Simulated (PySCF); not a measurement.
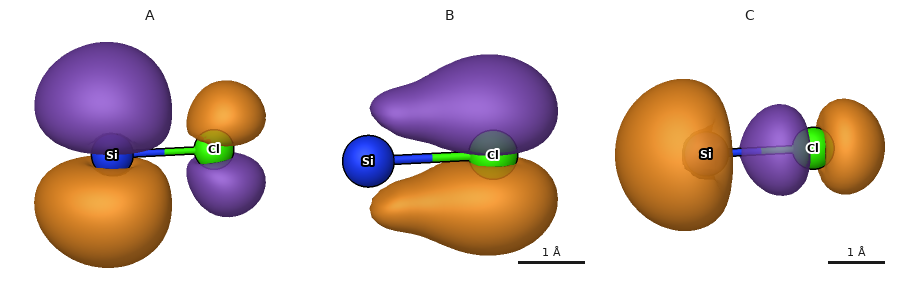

SiCl (charge +1). Three frontier orbitals, each drawn at the value that holds 80 % of its norm (orange and purple are the two phases), in no order; of a degenerate pair one member is drawn.

Level of theory: PBE0/pcseg-1, non-relativistic, at a bond length of 1.971 Å in PySCF 2.14.0.

Label each orbital by symmetry, say whether it is occupied, and order them by energy.

Orbital B: π, occupied, −17.16 eV; mainly on Cl (90 %).
Orbital C: σ, occupied, −16.29 eV; shared between the atoms (Si 70 %, Cl 30 %).
Orbital A: π, empty, −9.77 eV; mainly on Si (90 %).
